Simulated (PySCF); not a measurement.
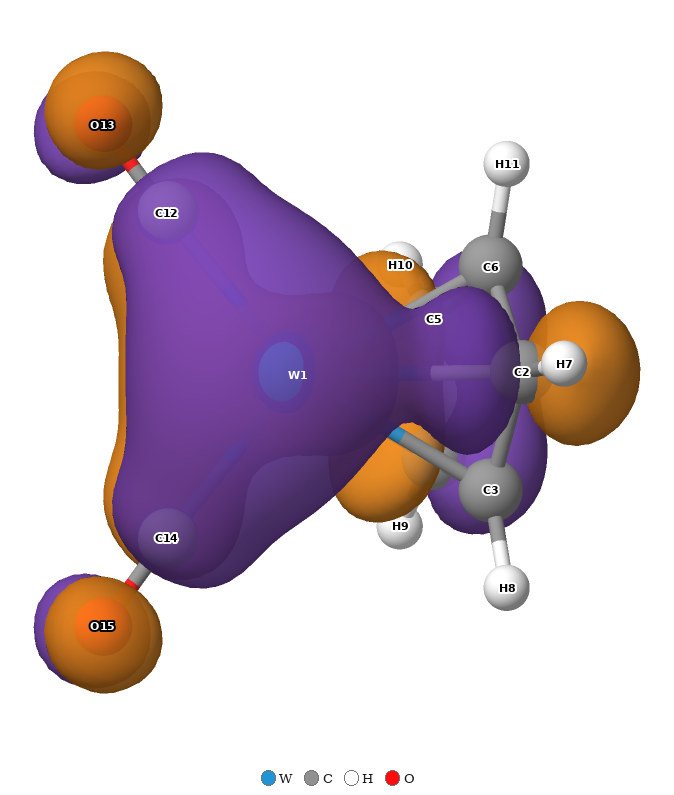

*C7H5O2W (charge +2, quartet). The LUMO (α) at ±0.08 Å⁻³ᐟ² (orange and purple are the two phases), seen across its widest extent.*

Core potentials replace the inner electrons of W.

All numbers below come from UKS BP86, W def2-SVP with ECP60, C def2-SVP, H def2-SVP, O def2-SVP; non-relativistic Hamiltonian with scalar-relativistic core potentials where named; density fitting in PySCF.

Input

```
mol = gto.M(atom='''
W      0.00000     0.30822    -0.19485
C      0.00000     1.26216     1.96455
C     -1.17002     0.43001     1.85680
C     -0.72736    -0.91361     1.61216
C      0.72736    -0.91361     1.61216
C      1.17002     0.43001     1.85680
H      0.00000     2.35504     2.12036
H     -2.21655     0.76836     1.93618
H     -1.36891    -1.80285     1.49040
H      1.36891    -1.80285     1.49040
H      2.21655     0.76836     1.93618
C      1.70030    -0.10244    -1.49974
O      2.61858    -0.34217    -2.12583
C     -1.70030    -0.10244    -1.49974
O     -2.61858    -0.34217    -2.12583''',
    basis={'W': 'def2-SVP', 'C': 'def2-SVP', 'H': 'def2-SVP', 'O': 'def2-SVP'},
    ecp={'W': 'def2-SVP'},
    charge=2, spin=3)
mf = dft.UKS(mol, xc='B88,P86')
mf.grids.atom_grid = (75, 302)  # f atoms: at least (60, 302), unpruned
mf = mf.density_fit()  # W def2-universal-JKFIT, C def2-universal-JKFIT, H def2-universal-JKFIT, O def2-universal-JKFIT
mf.conv_tol = 1e-09; mf.max_cycle = 55
mf.kernel(dm0)
```

Launched as:

```sh
OMP_NUM_THREADS=4 python run.py
```

> Describe this orbital and give its energy.

By Hirshfeld shares it lies mainly on W1 (about 45 %), C12 (about 10 %), C14 (about 10 %), C2 (about 5 %), C4 (about 5 %) and C5 (about 5 %). Its energy is −13.99 eV.

Cost: the PySCF run behind this (15 atoms in its input) took 4.2 min (wall time) on 4 threads of Intel Xeon at 2.5 GHz (Skylake/Cascade Lake). The host was shared with other jobs, which can slow a run.
